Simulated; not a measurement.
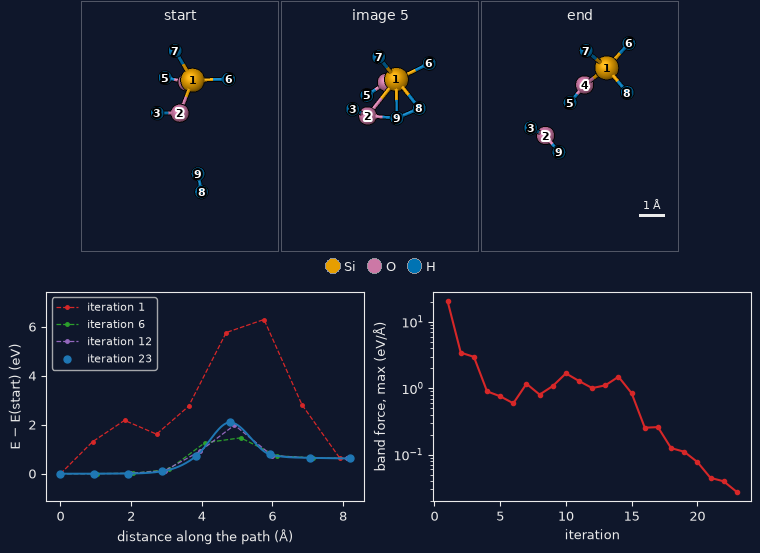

A nudged-elastic-band calculation for SiH$_{6}$O$_{2}$, made up of SiH4O2 and H₂. Images are numbered from 0 (start) to 8 (end). The plot follows the band through its iterations. The picture is a ball-and-stick view, seen from a free direction.

Method: RKS PBE-D4/def2-TZVP. Settings: 7 movable images; climbing image; force threshold 0.03 eV/Å; iteration limit 60; starting path through a guess of the saddle point.

> Did the band converge, and can the barrier be trusted?

The result is final at these settings. The band converged in 23 iterations. The largest component of the band force went from 20 to 0.028 eV/Å. The climbing image converged on the top of the path. Its vibrational analysis gives one imaginary mode (1170i cm⁻¹), as a transition state must have. The first iteration put the highest image at 6.30 eV. The energy climbs by 2.10 eV to image 5 and then falls by 1.47 eV, so the end point sits at +0.62 eV.

Limits of the set-up: the start holds two separate molecules, 2.6 Å apart at their closest, whose relative position is a soft coordinate.

Wall time of the runs: PBE-D4/def2-TZVP vibrational analysis, 35 s; PBE-D4/def2-TZVP path search (9 atoms), 2.6 min. They ran on 4 threads of Arm Neoverse V1. The times give a sense of scale, and aren't a controlled comparison. The hosts were shared with other jobs. The program was a development build.
